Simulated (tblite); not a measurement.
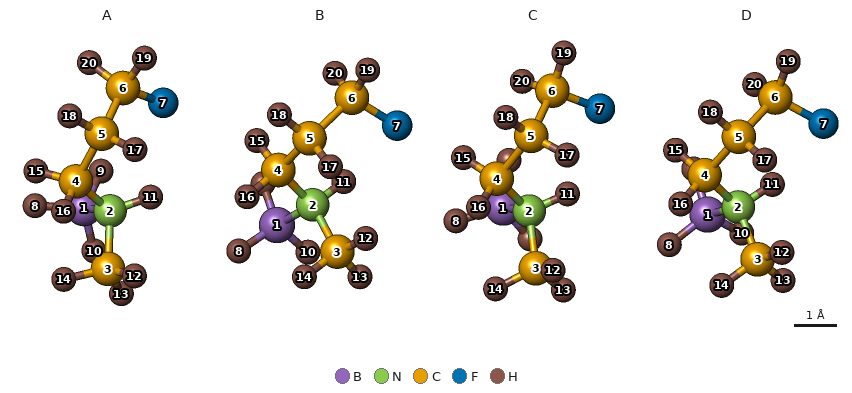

4 geometries from one relaxation of C₄H₁₃BFN, in shuffled order. The picture is a ball-and-stick view, seen from a free direction.

The calculation used tblite 0.8.0, GFN2-xTB geometry optimisation, gas phase. 

Q: Put them in the order of the run, from the start to the converged end.

A: A, C, D, B. They are steps 0, 39, 82, 134, at +100.8 kJ/mol, +12.2 kJ/mol, +5.92 kJ/mol relative to the last. After 134 geometry steps the energy has fallen by 100.8 kJ/mol. H9 moves most after the best rigid fit: 1.27 Å. Largest moves by element: H 1.27 Å, F 1.09 Å, B 0.65 Å, C 0.59 Å, N 0.38 Å. Near-neighbour distances that change, for instance: B1–N2 1.540 → 1.646 Å, C4–C5 1.483 → 1.532 Å, C3–H13 1.130 → 1.087 Å, C5–C6 1.481 → 1.523 Å. Bond angles that change, for instance: N2–B1–H9 113.7° → 105.7°, H8–B1–H10 106.0° → 113.0°, B1–N2–C3 105.1° → 111.6°. Groups turn about N2–C4 by about 60°, B1–N2 by about 25°.

The GFN2-xTB geometry optimisation behind this (20 atoms in its input) took 0.82 s of wall time on one thread of Arm Neoverse V1, with a peak memory of 0.18 GiB. The host was shared, so the time is rough.
